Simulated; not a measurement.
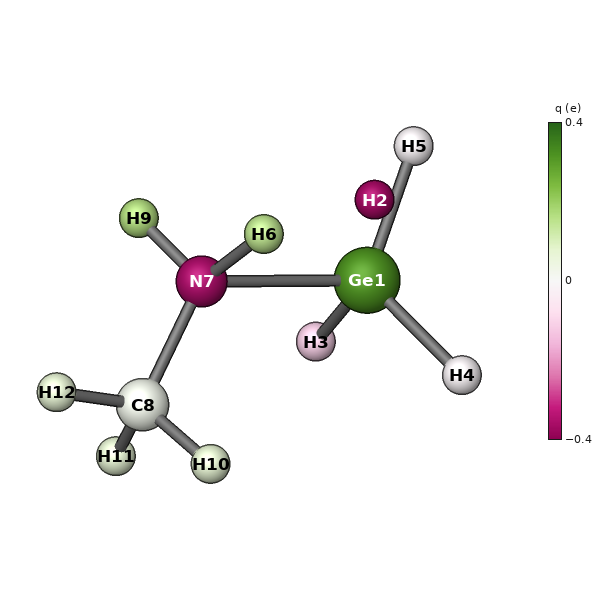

Atoms are coloured by their Mulliken charges. Geometry: start. Level of theory: RKS PBE0-D4/def2-SVP.

Which atom carries the highest charge (most positive or least negative)?

Answer. Ge1 (0.31 e).

And the lowest?

Answer. H2 (−0.36 e).

Give the Mulliken charges atom by atom.

```tsv
atom	value (e)
Ge1	0.31
H2	−0.36
H3	−0.11
H4	−0.01
H5	−0.01
H6	0.15
N7	−0.35
C8	0.02
H9	0.16
H10	0.07
H11	0.07
H12	0.07
```

Mulliken values depend strongly on the basis set and can even reverse the polarity of a bond.

The PBE0-D4/def2-SVP run behind this (12 atoms in its input) took 64 s of wall time on 4 threads of Arm Neoverse V2. The host was shared with other jobs. The program was a development build.
